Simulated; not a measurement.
# 1T-PtSe₂ 4 layers from above and from the side

1T-PtSe₂ 4 layers; a = 3.754 Å in the plane. The picture shows the structure after relaxing cell and atoms with PBE with D3(BJ) dispersion.

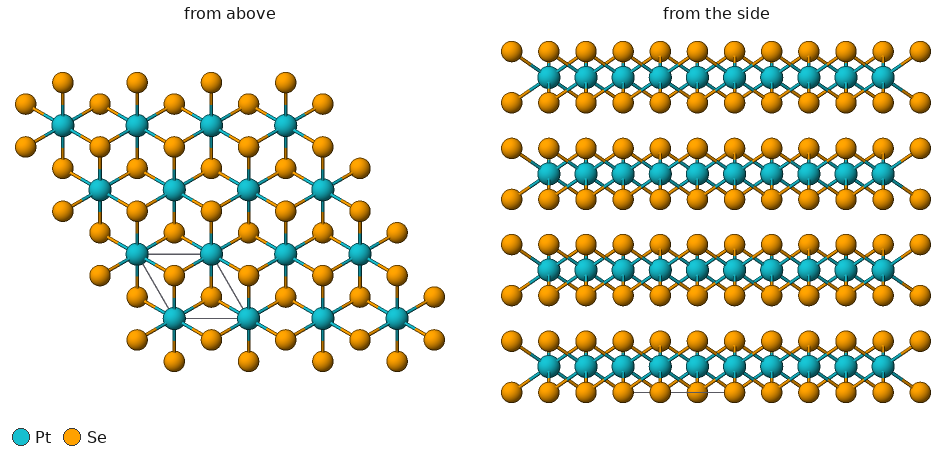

Four layers lie on one another. The gap between them, from the highest nuclei of one to the lowest of the next, measures 2.28 or 2.31 Å, and no bonds cross it. The closest atoms on its two sides are 3.17 Å apart. Around each Pt lie six Se, at the corners of a distorted octahedron, 2.52–2.53 Å away. Seen from above, the upper and lower neighbours of Pt show at different places, turned by about 60°, which tells the octahedron from a prism.

Cost of the run (cell relaxation, PBE-D3(BJ), PtSe2, 12 atoms, k-mesh 12×12×1, cutoff 420 eV): 4.8 min of wall time on 4 threads of AMD EPYC 7R13 (Zen 3), shared host.
